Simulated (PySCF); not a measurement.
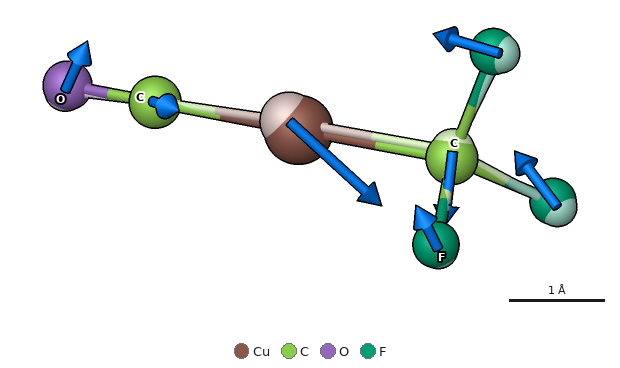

A relaxation of CuC2OF3. The starting structure is drawn faded, the final one solid; blue arrows show the displacements, 10 times their true length. The two geometries are superimposed by the best rigid fit.

Style: ball-and-stick. Shown at a tilt.

The start comes from GFN2-xTB. Its atoms were then displaced at random by about 0.03 Å.

Level of theory: PySCF, PBE0-D3(BJ)/def2-SVP geometry optimisation, gas phase. 

Question: Which element moves most?

Answer: Copper: up to 0.13 Å, against 0.09 Å for fluorine.

Question: What happened in the run?

Answer: The energy falls by 33.3 kJ/mol in 8 geometry steps. The atom that moves furthest after the best rigid fit is the Cu atom (0.13 Å). Largest moves by element: Cu 0.13 Å, F 0.09 Å, C 0.08 Å, O 0.07 Å. Near-neighbour distances that change, for instance: C–Cu 2.053 → 1.971 Å, C–F 1.431 → 1.356 Å, C–F 1.315 → 1.357 Å, C–Cu 1.807 → 1.842 Å. Bond angles that change, for instance: F–C–F 96.1° → 105.0°, C–Cu–C 174.9° → 179.7°, Cu–C–F 117.5° → 112.8°. The run took 94 s on 1 thread of Arm Neoverse N1, with other jobs on the host.
